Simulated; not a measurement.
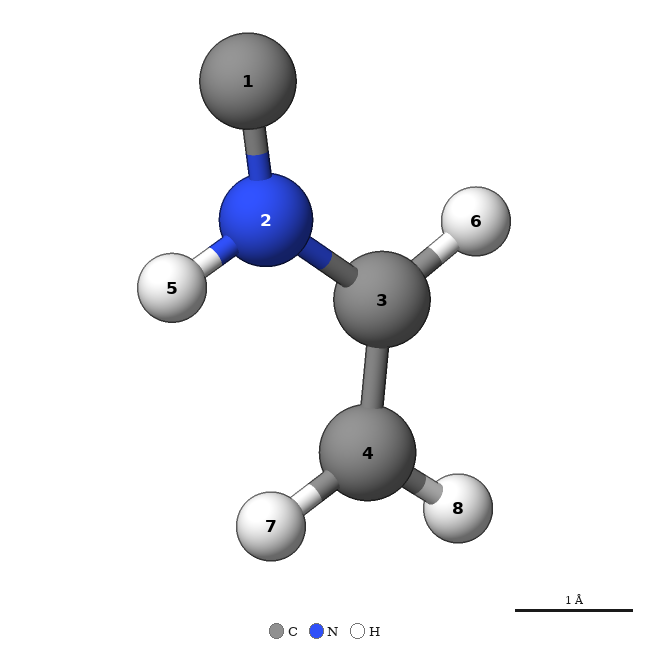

The atoms are numbered. Charge +1, singlet. The computed structure is the end point of a PBE-D4/def2-SVP optimisation. No frequency run is at hand to confirm it as a minimum.

Give the bond lengths.

```
 bond  length (Å)
C1–N2       1.263
N2–C3       1.454
N2–H5       1.057
C3–C4       1.340
C3–H6       1.099
C4–H7       1.102
C4–H8       1.102
```

Timing: the run behind this (8 atoms in its input) took 13 s on 2 threads of Arm Neoverse V2. The host was shared, so the time is rough. The program was a development build.
